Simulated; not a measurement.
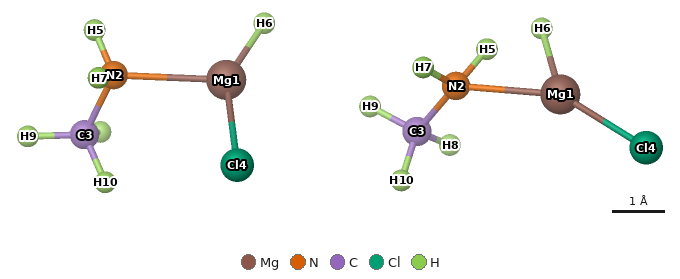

Two geometries of CH$_{6}$ClMgN (started from a transition state, displaced along its imaginary mode), drawn at one scale. One is the start of a relaxation, the other its converged end. The picture is a ball-and-stick view, seen at a tilt.

Computed with an electronic-structure code, RKS PBE0-D4/def2-TZVP. Set-up: force threshold 0.005 eV/Å; at most 200 steps.

Which of the two is the end point?

Answer. The left one is the relaxed one. The largest move after the best rigid fit is that of Cl4, 1.37 Å. Largest moves by element: Cl 1.37 Å, H 1.25 Å, Mg 0.52 Å, N 0.23 Å, C 0.18 Å. Some distances before and after: Mg1–N2 2.048 → 2.171 Å, Mg1–H6 1.795 → 1.711 Å, N2–H5 1.073 → 1.015 Å, Mg1–Cl4 2.208 → 2.239 Å. Bond angles that change, for instance: N2–Mg1–Cl4 148.7° → 97.4°, Mg1–N2–H5 66.1° → 113.6°, N2–Mg1–H6 68.3° → 113.4°. The energy falls by 23.5 kcal/mol in 15 accepted moves (16 points after the start). Largest force component: 2 eV/Å at the start, 0.0024 eV/Å at the end. The line search rejected the trial step at point 10 of the run, counted from 0. The run took 44 s on 4 threads of Arm Neoverse V1 (shared host).
